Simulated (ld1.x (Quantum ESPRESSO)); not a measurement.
**Pm, ultrasoft: a sweep of the rcutus of the d waves**

Aim: generate and test one potential in full, then change the rcutus of the d waves and see what happens to hardness, ghosts and transferability.

Method: ld1.x (Quantum ESPRESSO) 7.5, PBEsol, scalar-relativistic.

1 further run of the same task is left out (it didn't finish).

**1. Settings**

Typed settings, in words:

| Quantity | Value |
| --- | --- |
| element | promethium (Pm, Z = 61) |
| type | ultrasoft |
| frozen core | [Kr] 4d10 |
| valence charge | 15 |
| reference configuration | 4f5 5s2 5p6 5d0 6s2 6p0 |
| partial waves | 5s (bound): rcut 1.85, rcutus 2.25 bohr; 6s (bound): rcut 1.85, rcutus 2.25 bohr; 5p (bound): rcut 2.65, rcutus 2.95 bohr; 6p (bound, empty): rcut 2.65, rcutus 2.95 bohr; 5d (bound, empty): rcut 3.26, rcutus 3.46 bohr; 5d channel at 3.5 Ry: rcut 3.26, rcutus 3.46 bohr; 4f (bound): rcut 1.60, rcutus 1.70 bohr; 4f channel at 2.6 Ry: rcut 1.60, rcutus 1.70 bohr |
| local potential | all-electron potential smoothed inside 3.10 bohr (lloc = -1) |
| core correction | a·sin(br)/r model core inside 0.90 bohr |
| augmentation charge | PSQ, inside the norm-conserving radii |

An earlier all-electron run gives the scale for the radii.

All-electron outer shells of the reference configuration (PBEsol, scalar-relativistic, ld1.x):

```json
{"shell": "4p", "level (eV)": "-236.42", "outermost node (bohr)": "0.31", "outermost maximum (bohr)": "0.58"}
{"shell": "4d", "level (eV)": "-122.65", "outermost node (bohr)": "0.29", "outermost maximum (bohr)": "0.60"}
{"shell": "5s", "level (eV)": "-41.90", "outermost node (bohr)": "0.70", "outermost maximum (bohr)": "1.29"}
{"shell": "5p", "level (eV)": "-22.68", "outermost node (bohr)": "0.75", "outermost maximum (bohr)": "1.46"}
{"shell": "6s", "level (eV)": "-3.56", "outermost node (bohr)": "1.73", "outermost maximum (bohr)": "3.72"}
{"shell": "4f", "level (eV)": "-2.19", "outermost node (bohr)": "–", "outermost maximum (bohr)": "0.64"}
{"shell": "5d", "level (eV)": "-1.82", "outermost node (bohr)": "0.86", "outermost maximum (bohr)": "2.20"}
{"shell": "6p", "level (eV)": "-1.20", "outermost node (bohr)": "2.09", "outermost maximum (bohr)": "4.96"}
```

**2. Generation of the first potential**

The input, Pm.in:

```
 &input
   title='Pm', zed=61., rel=1, dft='PBESOL', iswitch=3,
   config='[Xe] 4f5 5d0 6s2 6p0',
   nld=4, rlderiv=3.75, eminld=-5.0, emaxld=5.0, deld=0.02
 /
 &inputp
   pseudotype=3, tm=.true., lloc=-1, rcloc=3.10,
   nlcc=.true., rcore=0.90,
   which_augfun='PSQ', rmatch_augfun_nc=.true.,
   file_pseudopw='Pm.UPF', file_wfcaegen='ae.wfc', file_wfcncgen='nc.wfc', file_beta='beta', file_chi='chi', file_wfcusgen='us.wfc'
 /
8
5S  1  0   2.00   0.00  1.85  2.25  0.0
6S  2  0   2.00   0.00  1.85  2.25  0.0
5P  2  1   6.00   0.00  2.65  2.95  0.0
6P  3  1   0.00   0.00  2.65  2.95  0.0
5D  3  2   0.00   0.00  3.26  3.46  0.0
5D  3  2   0.00   3.50  3.26  3.46  0.0
4F  4  3   5.00   0.00  1.60  1.70  0.0
4F  4  3   0.00   2.60  1.60  1.70  0.0
 &test
   configts(1)='4f5 5s2 5p6 5d0 6s2 6p0'
 /
```

Run with:

```console
$ ld1.x < Pm.in > Pm.out
```

Output in Pm.out (without the banner and most projector matrices):

```text
     Program LD1 v.7.5
     --------------------------- All-electron run ----------------------------

     Pm
     scalar relativistic calculation

     atomic number is 61.00
     dft =PBESOL   lsd =0 sic =0 latt =0  beta=0.20 tr2=1.0E-14
     Exchange-correlation= PBESOL
                           (   1   4  10   8   0   0   0)
     mesh =1259 r(mesh) = 100.89962 a.u. xmin = -7.00 dx = 0.01250
     1 Ry =  13.60569312 eV, c = 137.03599908

     n l     nl                  e(Ry)          e(Ha)          e(eV)
     1 0     1S 1( 2.00)     -3307.7980     -1653.8990    -45004.8849
     2 0     2S 1( 2.00)      -537.8279      -268.9140     -7317.5214
     2 1     2P 1( 6.00)      -480.3455      -240.1727     -6535.4329
     3 0     3S 1( 2.00)      -117.2656       -58.6328     -1595.4799
     3 1     3P 1( 6.00)       -99.2193       -49.6096     -1349.9467
     4 0     4S 1( 2.00)       -23.2987       -11.6493      -316.9948
     4 1     4P 1( 6.00)       -17.3763        -8.6882      -236.4169
     3 2     3D 1(10.00)       -74.4760       -37.2380     -1013.2979
     5 0     5S 1( 2.00)        -3.0796        -1.5398       -41.8998
     5 1     5P 1( 6.00)        -1.6672        -0.8336       -22.6827
     4 2     4D 1(10.00)        -9.0146        -4.5073      -122.6504
     4 3     4F 1( 5.00)        -0.1609        -0.0804        -2.1889
     5 2     5D 1( 0.00)        -0.1337        -0.0668        -1.8190
     6 0     6S 1( 2.00)        -0.2617        -0.1308        -3.5602
     6 1     6P 1( 0.00)        -0.0885        -0.0442        -1.2039

     final scf error:  3.7E-15 reached in  30 iterations

     Etot =  -20033.942865 Ry,  -10016.971433 Ha, -272575.678671 eV

     Ekin =   21368.025949 Ry,   10684.012974 Ha,  290726.803703 eV
     Encl =  -48721.619738 Ry,  -24360.809869 Ha, -662891.406605 eV
     Eh   =    7769.673259 Ry,    3884.836630 Ha,  105711.790028 eV
     Exc  =    -450.022336 Ry,    -225.011168 Ha,   -6122.865797 eV

     normalization and overlap integrals

     s(1S/1S) =  1.000000  <r> =   0.0232  <r2> =    0.0007  r(max) =   0.0148
     s(2S/2S) =  1.000000  <r> =   0.0990  <r2> =    0.0116  r(max) =   0.0843
     s(2P/2P) =  1.000000  <r> =   0.0871  <r2> =    0.0093  r(max) =   0.0673
     s(3S/3S) =  1.000000  <r> =   0.2606  <r2> =    0.0776  r(max) =   0.2379
     s(3P/3P) =  1.000000  <r> =   0.2589  <r2> =    0.0777  r(max) =   0.2350
     s(4S/4S) =  1.000000  <r> =   0.5930  <r2> =    0.3969  r(max) =   0.5497
     s(4P/4P) =  1.000000  <r> =   0.6280  <r2> =    0.4485  r(max) =   0.5779
     s(3D/3D) =  1.000000  <r> =   0.2363  <r2> =    0.0657  r(max) =   0.1924
     s(5S/5S) =  1.000000  <r> =   1.4399  <r2> =    2.3337  r(max) =   1.2861
     s(5P/5P) =  1.000000  <r> =   1.6938  <r2> =    3.2656  r(max) =   1.4574
     s(4D/4D) =  1.000000  <r> =   0.6885  <r2> =    0.5502  r(max) =   0.6000
     s(4F/4F) =  1.000000  <r> =   1.0681  <r2> =    1.6274  r(max) =   0.6387
     s(5D/5D) =  1.000000  <r> =   3.3122  <r2> =   13.7275  r(max) =   2.2015
     s(6S/6S) =  1.000000  <r> =   4.3556  <r2> =   21.5269  r(max) =   3.7215
     s(6P/6P) =  1.000000  <r> =   6.0311  <r2> =   41.8377  r(max) =   4.9611

     ------------------------ End of All-electron run ------------------------

     --------------------- Generating US pseudopotential ---------------------

      Generating local potential from pseudized AE potential:
      Matching radius rcloc =   3.1000

      Local pseudo, rcloc= 3.124 Estimated cut-off energy=     2.50 Ry

      Computing core charge for nlcc:

       r > 0.91 : true rho core
       r < 0.91 : rho core = a sin(br)/r    a=  32.06  b=   2.93

      Integrated core pseudo-charge :  13.14
      Wfc-us  5S rcutus= 2.257  Estimated cut-off energy=    10.76 Ry
      Wfc-us  6S rcutus= 2.257  Estimated cut-off energy=    21.51 Ry
      Wfc-us  5P rcutus= 2.972  Estimated cut-off energy=     9.84 Ry
      Wfc-us  6P rcutus= 2.972  Estimated cut-off energy=    18.41 Ry
      Wfc-us  5D rcutus= 3.453  Estimated cut-off energy=     9.58 Ry
      Wfc-us  5D rcutus= 3.453  Estimated cut-off energy=    12.37 Ry
      Wfc-us  4F rcutus= 1.715  Estimated cut-off energy=    54.07 Ry
      Wfc-us  4F rcutus= 1.715  Estimated cut-off energy=    47.70 Ry

     Q pseudized with Bessel functions
     Expected ecutrho=     230.4336 due to l1=  3   l2=  3

     ------------------- End of pseudopotential generation -------------------

     [... the all-electron block is printed once more ...]


     Computing logarithmic derivative in   3.74490
     Computing logarithmic derivative in   3.74490
     Computing the partial wave expansion
     R is outside the sphere for l=    0 j= 0.00
     R is outside the sphere for l=    0 j= 0.00
     R is outside the sphere for l=    1 j= 0.00
     R is outside the sphere for l=    1 j= 0.00
     R is outside the sphere for l=    2 j= 0.00
     R is outside the sphere for l=    2 j= 0.00
     R is outside the sphere for l=    3 j= 0.00
     R is outside the sphere for l=    3 j= 0.00

     ---------------------- Testing the pseudopotential ----------------------

     Pm
     scalar relativistic calculation

     atomic number is 61.00   valence charge is 15.00
     dft =PBESOL   lsd =0 sic =0 latt =0  beta=0.20 tr2=1.0E-14
     mesh =1259 r(mesh) = 100.89962 xmin = -7.00 dx = 0.01250

     n l     nl             e AE (Ry)        e PS (Ry)    De AE-PS (Ry)
     4 3     4F   1( 5.00)       -0.16088       -0.16085       -0.00003
     1 0     5S   1( 2.00)       -3.07958       -3.07955       -0.00003
     2 1     5P   1( 6.00)       -1.66715       -1.66713       -0.00002
     3 2     5D   1( 0.00)       -0.13369       -0.13368       -0.00001
     2 0     6S   1( 2.00)       -0.26167       -0.26166       -0.00000
     3 1     6P   1( 0.00)       -0.08849       -0.08849       -0.00000

     eps = 6.6E-15  iter =  9

     Etot =  -20033.942865 Ry,  -10016.971433 Ha, -272575.678671 eV
     Etotps =  -169.050862 Ry,     -84.525431 Ha,   -2300.054154 eV

     Ekin =      30.216867 Ry,      15.108434 Ha,     411.121426 eV
     Encl =    -266.728917 Ry,    -133.364458 Ha,   -3629.031791 eV
     Ehrt =     124.844555 Ry,      62.422277 Ha,    1698.596697 eV
     Ecxc =     -52.810461 Ry,     -26.405230 Ha,    -718.522925 eV
     (Ecc =     -29.746444 Ry,     -14.873222 Ha,    -404.720985 eV)
     Epseu=      -4.572906 Ry,      -2.286453 Ha,     -62.217561 eV

     ---------------------- End of pseudopotential test ----------------------
```

Run time: 1.9 s. Hardware: 1 thread, shared host. (Generation and the later configuration tests together.)

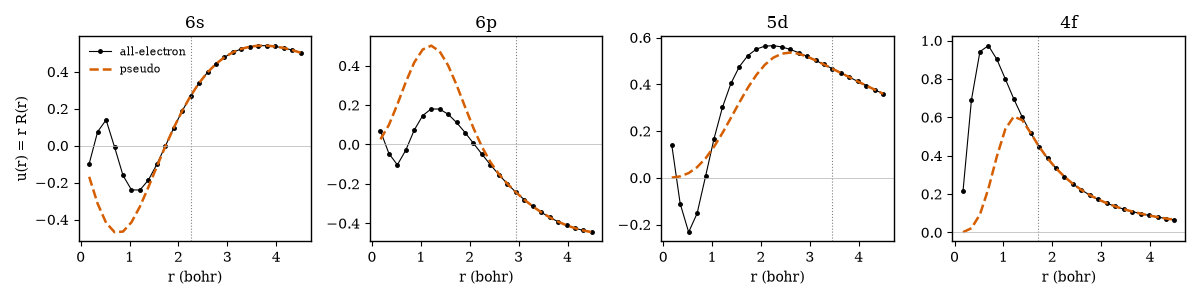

All-electron and pseudo partial waves (6s, 6p, 5d, 4f), with the matching radii dotted. The curves join 26 sampled radii, too few to resolve the innermost nodes.

**3. Transferability test**

The input, Pm.test.in:

```
 &input
   title='Pm', zed=61., rel=1, dft='PBESOL', iswitch=2,
   config='[Xe] 4f5 5d0 6s2 6p0'
 /
 &test
   file_pseudo='Pm.UPF', nconf=8,
   configts(1)='4f5 5s2 5p6 5d0 6s2 6p0',
   configts(2)='4f5 5s2 5p6 5d0 6s1 6p0',
   configts(3)='4f5 5s2 5p6 5d0 6s0 6p0',
   configts(4)='4f4 5s2 5p6 5d0 6s0 6p0',
   configts(5)='4f4 5s2 5p6 5d0 6s2 6p0',
   configts(6)='4f3 5s2 5p6 5d0 6s0 6p0',
   configts(7)='4f4 5s2 5p6 5d1 6s2 6p0',
   configts(8)='4f5 5s2 5p6 5d0.5 6s1.5 6p0'
 /
```

Run with:

```console
$ ld1.x < Pm.test.in > Pm.test.out
```

Pm.test.out, the pseudopotential blocks, each with the warnings that came before it:

```text
     ---------------------- Testing the pseudopotential ----------------------

     Pm
     scalar relativistic calculation

     atomic number is 61.00   valence charge is 15.00
     dft =PBESOL   lsd =0 sic =0 latt =0  beta=0.20 tr2=1.0E-14
     mesh =1259 r(mesh) = 100.89962 xmin = -7.00 dx = 0.01250

     n l     nl             e AE (Ry)        e PS (Ry)    De AE-PS (Ry)
     4 3     4F   1( 5.00)       -0.16088       -0.16085       -0.00003
     1 0     5S   1( 2.00)       -3.07958       -3.07955       -0.00003
     2 1     5P   1( 6.00)       -1.66715       -1.66713       -0.00002
     3 2     5D   1( 0.00)       -0.13369       -0.13368       -0.00001
     2 0     6S   1( 2.00)       -0.26167       -0.26166       -0.00000
     3 1     6P   1( 0.00)       -0.08849       -0.08849       -0.00000

     eps = 3.5E-15  iter =  9

     Etot =  -20033.942866 Ry,  -10016.971433 Ha, -272575.678672 eV
     Etotps =  -169.050863 Ry,     -84.525431 Ha,   -2300.054158 eV

     Ekin =      30.216867 Ry,      15.108434 Ha,     411.121425 eV
     Encl =    -266.728917 Ry,    -133.364459 Ha,   -3629.031797 eV
     Ehrt =     124.844555 Ry,      62.422277 Ha,    1698.596702 eV
     Ecxc =     -52.810461 Ry,     -26.405230 Ha,    -718.522926 eV
     (Ecc =     -29.746444 Ry,     -14.873222 Ha,    -404.720985 eV)
     Epseu=      -4.572906 Ry,      -2.286453 Ha,     -62.217562 eV

     ---------------------- End of pseudopotential test ----------------------

     Warning: n=4, l=3 expected 0 nodes, found 1
     ---------------------- Testing the pseudopotential ----------------------

     Pm
     [...]
     n l     nl             e AE (Ry)        e PS (Ry)    De AE-PS (Ry)
     4 3     4F   1( 5.00)       -0.60282       -0.60291        0.00010
     1 0     5S   1( 2.00)       -3.52678       -3.52603       -0.00075
     2 1     5P   1( 6.00)       -2.11321       -2.11216       -0.00105
     3 2     5D   1( 0.00)       -0.53494       -0.53425       -0.00069
     2 0     6S   1( 1.00)       -0.61061       -0.61060       -0.00001
     3 1     6P   1( 0.00)       -0.38535       -0.38610        0.00075

     eps = 8.3E-15  iter = 14

     Etot =  -20033.509903 Ry,  -10016.754951 Ha, -272569.787911 eV
     Etotps =  -168.617724 Ry,     -84.308862 Ha,   -2294.161003 eV
     dEtot_ae =       0.432963 Ry
     dEtot_ps =       0.433139 Ry,   Delta E=      -0.000176 Ry

     [...]
     ---------------------- End of pseudopotential test ----------------------

     Warning: n=1, l=0 expected 0 nodes, found 1
     ---------------------- Testing the pseudopotential ----------------------

     Pm
     [...]
     n l     nl             e AE (Ry)        e PS (Ry)    De AE-PS (Ry)
     4 3     4F   1( 5.00)       -1.11842       -1.11979        0.00137
     1 0     5S   1( 2.00)       -4.04851       -4.04692       -0.00159
     2 1     5P   1( 6.00)       -2.63052       -2.62820       -0.00232
     3 2     5D   1( 0.00)       -0.99548       -0.99387       -0.00161
     2 0     6S   1( 0.00)       -0.98657       -0.98630       -0.00027
     3 1     6P   1( 0.00)       -0.70339       -0.70642        0.00304

     eps = 9.9E-15  iter = 14

     Etot =  -20032.713119 Ry,  -10016.356560 Ha, -272558.947124 eV
     Etotps =  -167.820774 Ry,     -83.910387 Ha,   -2283.317952 eV
     dEtot_ae =       1.229746 Ry
     dEtot_ps =       1.230088 Ry,   Delta E=      -0.000342 Ry

     [...]
     ---------------------- End of pseudopotential test ----------------------
```

5 tests gave no usable energy difference (4f4 5s2 5p6 5d0 6s0 6p0; 4f4 5s2 5p6 5d0 6s2 6p0; 4f3 5s2 5p6 5d0 6s0 6p0; 4f4 5s2 5p6 5d1 6s2 6p0; others); the test run stopped with "negative rho".

Energies count from the reference configuration 4f5 5s2 5p6 5d0 6s2 6p0; the error is all-electron less pseudo. A star marks tests that logged a warning.

| valence configuration | charge | ΔE all-electron (eV) | error AE − PS (meV) |
| --- | --- | --- | --- |
| 4f5 5s2 5p6 5d0 6s1 6p0 * | +1 | 5.891 | -2.4 |
| 4f5 5s2 5p6 5d0 6s0 6p0 * | +2 | 16.732 | -4.7 |

(Continued in part 2 of 2.)
